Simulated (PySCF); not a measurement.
# C₄H₅N₃O₂: runs on many settings

Which settings matter for C₄H₅N₃O₂ (`COC(=O)c1cn[nH]n1`)?

Computed with PySCF 2.14.0, with density-fitted response routines of our own, on a single molecule, in the gas phase or a continuum. Atoms are numbered from 0 throughout.

**1. Starting geometry**

14 atoms, charge 0, multiplicity 1; geometry from: GFN2-xTB.

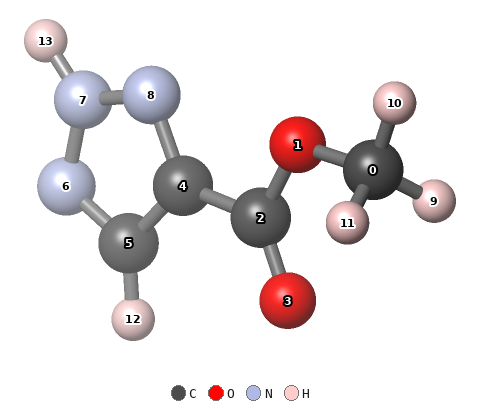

As it starts; carbon dark grey, oxygen red, nitrogen light blue, hydrogen pink, atoms numbered.

**2. Shielding tensors: PBE0/pcSseg-1**

The job: settings as JSON, then the geometry in Å.

```
{"job": {"kind": "nmr", "xc": "PBE0", "basis": "pcSseg-1"}, "charge": 0, "multiplicity": 1}
C     -2.742143     0.369287    -0.297095
O     -1.337923     0.579107    -0.310085
C     -0.598258    -0.432000     0.145661
O     -1.050491    -1.473592     0.554193
C      0.841347    -0.135786     0.096875
C      1.904343    -0.972169     0.501548
N      3.033439    -0.324582     0.292194
N      2.659321     0.832581    -0.209618
N      1.373573     1.000726    -0.348319
H     -3.088987     0.186609     0.722559
H     -3.187928     1.275840    -0.697570
H     -3.001834    -0.493768    -0.914394
H      1.869400    -1.958781     0.910852
H      3.325463     1.546054    -0.468968
```

Level: GIAO PBE0/pcSseg-1 NMR shielding, non-relativistic, gas phase.

Started as:

```bash
OMP_NUM_THREADS=1 python probes_run.py task.json out
```

This one command runs all jobs of the session in turn.

Output:

```text
coarse grid: 12808 points
cycle   1  E = -469.3031212691  dE =  2.013e+00  |g| = 9.403e-01  |ddm| = 3.646e+00
cycle   2  E = -468.8958980821  dE =  4.072e-01  |g| = 1.732e+00  |ddm| = 2.369e+00
cycle   3  E = -469.4580343715  dE = -5.621e-01  |g| = 2.969e-01  |ddm| = 1.766e+00
cycle   4  E = -469.4725038666  dE = -1.447e-02  |g| = 1.188e-01  |ddm| = 2.876e-01
cycle   5  E = -469.4749058628  dE = -2.402e-03  |g| = 2.113e-02  |ddm| = 7.651e-02
cycle   6  E = -469.4749566324  dE = -5.077e-05  |g| = 1.429e-02  |ddm| = 2.448e-02
cycle   7  E = -469.4749990015  dE = -4.237e-05  |g| = 2.307e-03  |ddm| = 1.165e-02
cycle   8  E = -469.4750000746  dE = -1.073e-06  |g| = 7.138e-04  |ddm| = 2.252e-03
final grid: 127088 points
cycle   9  E = -469.5442044341  dE = -2.155e-05  |g| = 1.311e-02  |ddm| = 3.090e-02
cycle  10  E = -469.5441629139  dE =  4.152e-05  |g| = 2.007e-02  |ddm| = 2.424e-02
cycle  11  E = -469.5442349891  dE = -7.208e-05  |g| = 2.757e-03  |ddm| = 1.590e-02
cycle  12  E = -469.5442363666  dE = -1.378e-06  |g| = 5.704e-04  |ddm| = 2.184e-03
cycle  13  E = -469.5442364245  dE = -5.785e-08  |g| = 1.503e-04  |ddm| = 5.025e-04
cycle  14  E = -469.5442364286  dE = -4.141e-09  |g| = 5.677e-05  |ddm| = 1.351e-04
cycle  15  E = -469.5442364292  dE = -5.620e-10  |g| = 2.372e-05  |ddm| = 5.093e-05
converged SCF energy = -469.5442364292

GIAO shielding tensors (ppm)
atom      isotropic    diamagn.    paramagn.     s11        s22        s33       span
  0 C      133.018     242.192    -109.174    103.613    117.973    177.467     73.854
  1 O      148.843     401.075    -252.231    -31.183    238.152    239.561    270.745
  2 C       18.154     248.409    -230.255    -81.024     63.292     72.193    153.217
  3 O      -88.642     403.590    -492.232   -343.986   -237.450    315.508    659.494
  4 C       41.103     247.604    -206.501    -28.469     38.639    113.139    141.608
  5 C       43.520     249.226    -205.706    -42.295     35.376    137.478    179.774
  6 N      -96.011     327.616    -423.626   -341.998   -129.500    183.466    525.464
  7 N        3.690     326.593    -322.903   -122.259     48.821     84.508    206.767
  8 N     -105.539     323.169    -428.707   -385.203   -124.432    193.019    578.223
  9 H       27.511      27.782      -0.270     23.850     25.275     33.408      9.558
 10 H       27.681      27.564       0.117     23.687     26.413     32.942      9.255
 11 H       27.508      27.779      -0.271     23.851     25.276     33.399      9.548
 12 H       23.353      29.931      -6.578     20.817     22.877     26.365      5.548
 13 H       20.668      31.241     -10.572     14.764     23.095     24.146      9.382
```

It took 27 s on 1 thread of Arm Neoverse V1, shared host; peak memory 0.79 GiB.

The references, computed at this level on geometries of the same kind, shield at (ppm): ¹H TMS 31.72, ¹³C TMS 186.9, ¹⁵N NH3 267.7, ¹⁷O H2O 336.1. Their shielding less the atom's gives the shift. The references are single molecules in the gas phase, so shifts against H2O, NH3, PH3, H3PO4 or CFCl3 are not on the usual liquid scales and can be off by tens of ppm. Atoms listed in one row are averaged.

```tsv
atoms	environment	σ (ppm)	δ (ppm)	δ scaled to CDCl3
C2	ester carbonyl carbon	18.2	168.8	162.8
C4	substituted aromatic carbon next to a ring nitrogen	41.1	145.8	140.4
C5	aromatic CH next to a ring nitrogen	43.5	143.4	138.0
C0	methyl carbon bonded to O	133.0	53.9	50.7
H13	hydrogen on a pyrrole-type ring nitrogen	20.67	11.05	–
H12	hydrogen on an aromatic CH next to a ring nitrogen	23.35	8.36	7.99
H9, H10, H11	hydrogen on a methyl carbon bonded to O	27.57	4.15	4.02
O3	ester carbonyl oxygen	-88.6	424.7	–
O1	ester alkoxy oxygen	148.8	187.2	–
N8	pyridine-type nitrogen of an azole	-105.5	373.3	–
N6	pyridine-type nitrogen of an azole	-96.0	363.7	–
N7	pyrrole-type ring nitrogen	3.7	264.0	–
```

The scaled column applies a straight-line fit of computed shieldings to shifts measured in CDCl3 (root-mean-square error 0.16 ppm for H, 1.9 ppm for C).

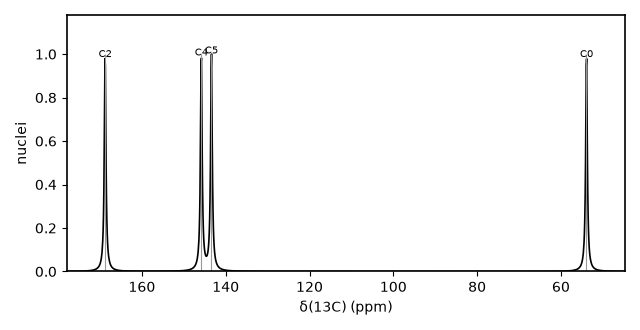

¹³C lines at the computed shifts, without couplings. Lines are broadened to a width of 0.46 ppm (Lorentzian).

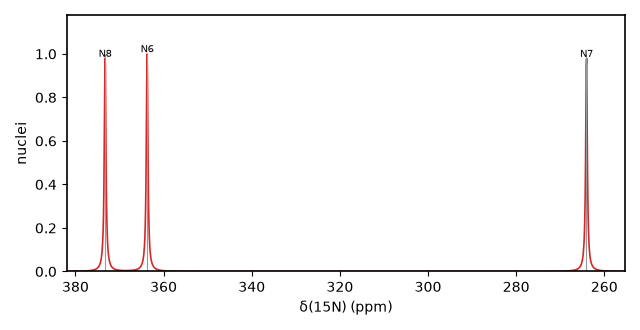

¹⁵N lines at the computed shifts, without couplings. Lines are broadened to a width of 0.44 ppm (Lorentzian).

Charges from the same density, by scheme (e):

```tsv
atoms	Mulliken	IAO	Hirshfeld	ESP fit
C0	-0.03	-0.21	-0.03	-0.28
O1	-0.46	-0.32	-0.10	-0.23
C2	0.56	0.51	0.20	0.68
O3	-0.41	-0.47	-0.26	-0.56
C4	0.00	-0.01	0.00	0.05
C5	0.12	-0.08	-0.01	0.20
N6	-0.23	-0.22	-0.13	-0.59
N7	0.00	0.01	0.05	0.56
N8	-0.25	-0.20	-0.12	-0.59
```

Mulliken charges:

C0 -0.03; O1 -0.46; C2 0.56; O3 -0.41; C4 0.00; C5 0.12; N6 -0.23; N7 0.00; N8 -0.25; H9 0.12; H10 0.13; H11 0.12; H12 0.10; H13 0.21

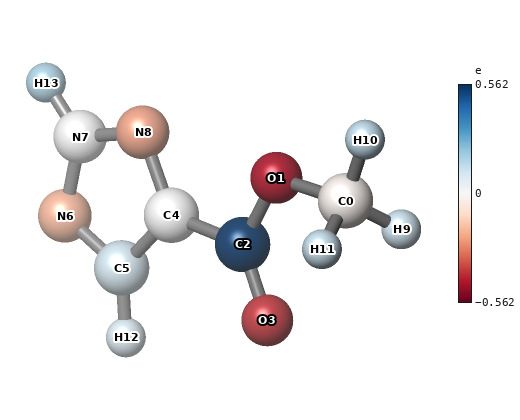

Mulliken charges, as colours on the atoms.

Mayer bond orders: C0–O1 0.87, O1–C2 1.13, C2–O3 1.94, C2–C4 0.93, C4–C5 1.28, C5–N6 1.55, N6–N7 1.23, N7–N8 1.29, N8–C4 1.44.

Ring of atoms C4, C5, N6, N7, N8: NICS(0) -14.0, NICS(1) -13.5, NICS(1)zz -33.8 ppm (means of both faces).

The fields below are evaluated on a grid from the run's orbitals.

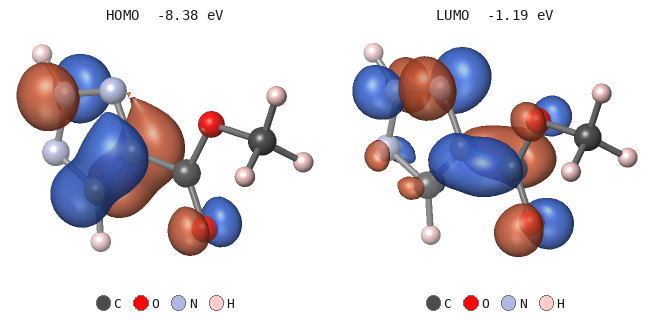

Frontier orbitals at PBE0/pcSseg-1; each surface holds 70 % of the orbital's density, blue and red mark the sign.

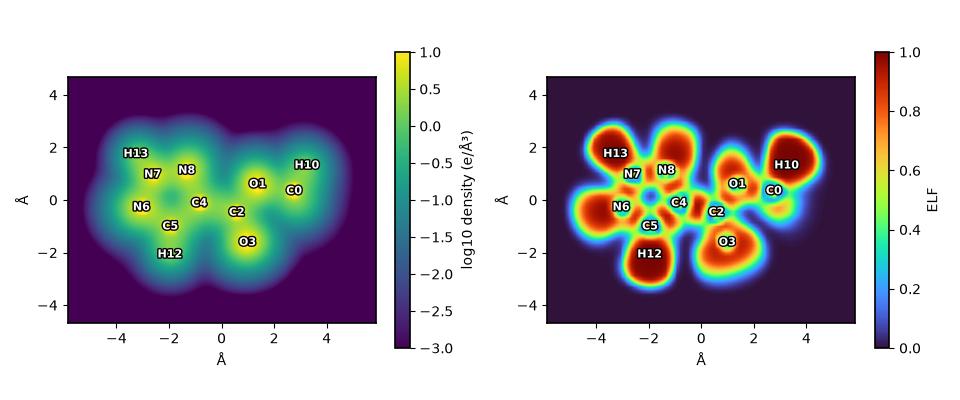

Density (left) and ELF (right) in a plane through or near 12 of the atoms.

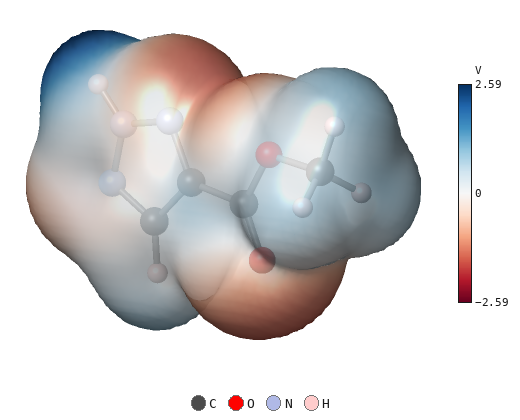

The potential that a unit positive charge feels on the 0.002 e/bohr³ surface, from -1.54 V near O3 to 2.59 V near H13.

**3. Excited states and response: PBE0/def2-SVPD**

Settings changed since step 2:

```diff
@@ -1,2 +1,2 @@
-{"job": {"kind": "nmr", "xc": "PBE0", "basis": "pcSseg-1"}, "charge": 0, "multiplicity": 1}
+{"job": {"kind": "uv", "xc": "PBE0", "basis": "def2-SVPD", "nstates": 6, "ntriplets": 2}, "charge": 0, "multiplicity": 1}
 C     -2.742143     0.369287    -0.297095
```

With the program's defaults for keys left out, this is: TDDFT PBE0/def2-SVPD, vertical, gas phase, core orbitals frozen in the response.

Output:

```text
coarse grid: 12808 points
cycle   1  E = -469.0423183835  dE =  1.934e+00  |g| = 9.052e-01  |ddm| = 6.389e+00
cycle   2  E = -468.6239149309  dE =  4.184e-01  |g| = 1.710e+00  |ddm| = 3.339e+00
cycle   3  E = -469.1949592346  dE = -5.710e-01  |g| = 2.808e-01  |ddm| = 2.457e+00
cycle   4  E = -469.2083368877  dE = -1.338e-02  |g| = 1.132e-01  |ddm| = 4.894e-01
cycle   5  E = -469.2106557034  dE = -2.319e-03  |g| = 2.107e-02  |ddm| = 1.444e-01
cycle   6  E = -469.2107134842  dE = -5.778e-05  |g| = 1.362e-02  |ddm| = 6.102e-02
cycle   7  E = -469.2107537732  dE = -4.029e-05  |g| = 2.236e-03  |ddm| = 2.529e-02
cycle   8  E = -469.2107547989  dE = -1.026e-06  |g| = 7.224e-04  |ddm| = 5.169e-03
final grid: 127088 points
cycle   9  E = -469.2782944749  dE = -2.155e-05  |g| = 1.228e-02  |ddm| = 1.159e-01
cycle  10  E = -469.2782537057  dE =  4.077e-05  |g| = 1.908e-02  |ddm| = 4.349e-02
cycle  11  E = -469.2783234429  dE = -6.974e-05  |g| = 2.587e-03  |ddm| = 2.536e-02
cycle  12  E = -469.2783247281  dE = -1.285e-06  |g| = 5.425e-04  |ddm| = 3.744e-03
cycle  13  E = -469.2783247844  dE = -5.638e-08  |g| = 1.382e-04  |ddm| = 8.513e-04
cycle  14  E = -469.2783247880  dE = -3.532e-09  |g| = 5.455e-05  |ddm| = 3.277e-04
cycle  15  E = -469.2783247885  dE = -5.268e-10  |g| = 2.465e-05  |ddm| = 1.144e-04
converged SCF energy = -469.2783247885

Static polarisability (au): isotropic 73.655, principal 46.982 75.191 98.793

Singlet excitations
state   eV       nm        f      main configurations
  1   5.2584    235.8   0.00016   H-1->L 0.93
  2   5.9748    207.5   0.00071   H-3->L 0.90
  3   6.2664    197.9   0.24047   H->L 0.87
  4   6.6032    187.8   0.06615   H-2->L 0.77, H->L+1 0.18
  5   6.8764    180.3   0.00592   H-5->L 0.71, H-3->L+1 0.24
  6   6.8807    180.2   0.04550   H-4->L 0.73, H->L+1 0.12

Triplet excitations (Tamm-Dancoff, eV): 4.6506 4.7830
```

Run time: 42 s. Hardware: 1 thread of Arm Neoverse V1, shared host; peak memory 0.91 GiB.

Frontier orbitals and where they lie:

```tsv
orbital	eV	atoms
HOMO−3	-8.98	N6 45 %, N8 34 %, C5 6 %
HOMO−2	-8.92	N6 22 %, O1 21 %, N8 20 %
HOMO−1	-8.49	O3 68 %, O1 12 %, C2 9 %
HOMO	-8.43	C4 26 %, N7 25 %, C5 21 %
LUMO	-1.31	N8 24 %, C2 18 %, O3 17 %
LUMO+1	-0.23	N6 32 %, C5 25 %, N7 12 %
LUMO+2	0.73	C0 20 %, C2 14 %, H13 13 %
```

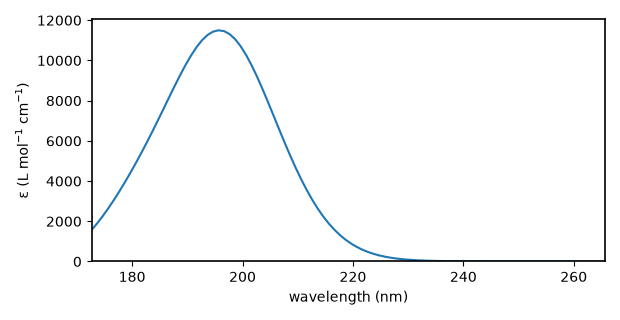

Absorption spectrum: each of the 6 states is a Gaussian band of 0.4 eV half-width at 1/e. Beyond the last state computed it falls off for lack of states.

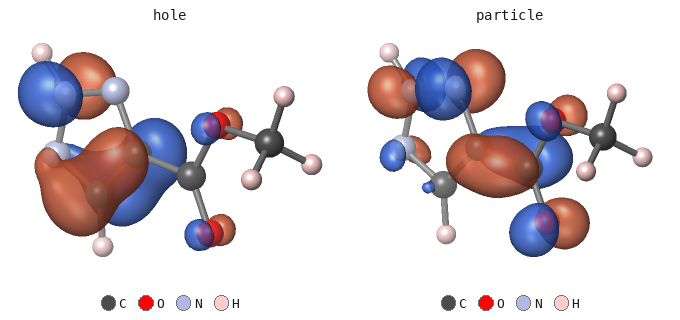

Leading natural transition orbitals of singlet state 3: the electron leaves the hole (left) for the particle orbital (right).

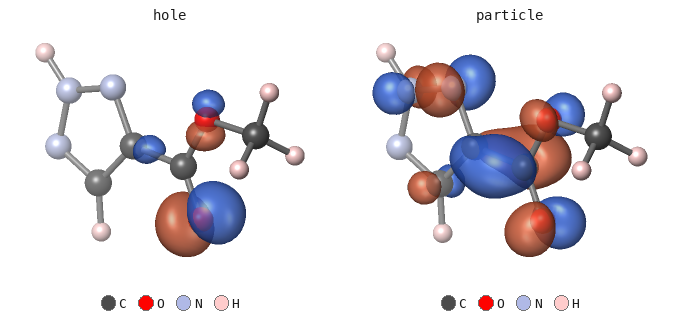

Leading natural transition orbitals of singlet state 1: the electron leaves the hole (left) for the particle orbital (right).

Ground-state properties from the same run:

```tsv
property	computed
dipole moment (D)	2.02
polarisability (Å³)	10.91
HOMO–LUMO gap (eV)	7.11
−ε(HOMO) (eV)	8.43
```

**4. NMR shieldings: PBE0/pcSseg-1 in chloroform**

Settings changed since step 3:

```diff
@@ -1,2 +1,2 @@
-{"job": {"kind": "uv", "xc": "PBE0", "basis": "def2-SVPD", "nstates": 6, "ntriplets": 2}, "charge": 0, "multiplicity": 1}
+{"job": {"kind": "nmr", "xc": "PBE0", "basis": "pcSseg-1", "solvent": "chloroform", "pop": false}, "charge": 0, "multiplicity": 1}
 C     -2.742143     0.369287    -0.297095
```

Level: GIAO PBE0/pcSseg-1 NMR shielding, non-relativistic, IEF-PCM chloroform.

Output:

```text
coarse grid: 12808 points
cycle   1  E = -469.3273342530  dE =  1.989e+00  |g| = 9.187e-01  |ddm| = 3.646e+00
cycle   2  E = -469.0133052936  dE =  3.140e-01  |g| = 1.591e+00  |ddm| = 2.063e+00
cycle   3  E = -469.4778255425  dE = -4.645e-01  |g| = 2.266e-01  |ddm| = 1.474e+00
cycle   4  E = -469.4855049887  dE = -7.679e-03  |g| = 1.045e-01  |ddm| = 2.131e-01
cycle   5  E = -469.4873740840  dE = -1.869e-03  |g| = 1.270e-02  |ddm| = 6.413e-02
cycle   6  E = -469.4873934049  dE = -1.932e-05  |g| = 8.209e-03  |ddm| = 1.397e-02
cycle   7  E = -469.4874067323  dE = -1.333e-05  |g| = 1.763e-03  |ddm| = 6.200e-03
cycle   8  E = -469.4874073383  dE = -6.059e-07  |g| = 5.872e-04  |ddm| = 1.672e-03
final grid: 127088 points
cycle   9  E = -469.5565568615  dE = -2.314e-05  |g| = 1.279e-02  |ddm| = 3.096e-02
cycle  10  E = -469.5565234248  dE =  3.344e-05  |g| = 1.888e-02  |ddm| = 2.213e-02
cycle  11  E = -469.5565862105  dE = -6.279e-05  |g| = 2.001e-03  |ddm| = 1.374e-02
cycle  12  E = -469.5565869209  dE = -7.103e-07  |g| = 4.915e-04  |ddm| = 1.577e-03
cycle  13  E = -469.5565869620  dE = -4.117e-08  |g| = 1.496e-04  |ddm| = 4.232e-04
cycle  14  E = -469.5565869663  dE = -4.233e-09  |g| = 3.812e-05  |ddm| = 1.200e-04
cycle  15  E = -469.5565869665  dE = -2.838e-10  |g| = 1.256e-05  |ddm| = 3.581e-05
converged SCF energy = -469.5565869665

GIAO shielding tensors (ppm)
atom      isotropic    diamagn.    paramagn.     s11        s22        s33       span
  0 C      132.656     242.335    -109.679    102.204    117.469    178.295     76.091
  1 O      146.974     401.653    -254.680    -35.145    233.247    242.818    277.963
  2 C       17.010     248.261    -231.250    -78.989     57.585     72.435    151.423
  3 O      -70.091     404.458    -474.550   -313.770   -214.475    317.971    631.741
  4 C       41.264     247.803    -206.539    -27.416     38.435    112.773    140.189
  5 C       42.927     249.088    -206.161    -41.865     32.627    138.019    179.884
  6 N      -90.421     329.069    -419.489   -327.227   -129.873    185.839    513.066
  7 N       -1.134     325.471    -326.605   -125.193     33.295     88.495    213.688
  8 N      -99.669     324.119    -423.789   -368.780   -125.494    195.266    564.046
  9 H       27.421      27.622      -0.201     23.768     25.133     33.362      9.594
 10 H       27.444      27.260       0.185     23.403     26.124     32.805      9.402
 11 H       27.419      27.620      -0.201     23.769     25.134     33.353      9.585
 12 H       23.196      29.784      -6.589     20.537     22.834     26.216      5.679
 13 H       20.099      30.401     -10.302     13.970     22.503     23.825      9.855
```

Wall time 20 s (1 thread of Arm Neoverse V1, shared host); peak memory 0.89 GiB.

Key values: δ C2 170.6, C4 146.3, C5 144.7, C0 54.9, H13 11.60, H12 8.50 ppm.

[end of part 1 of 2]
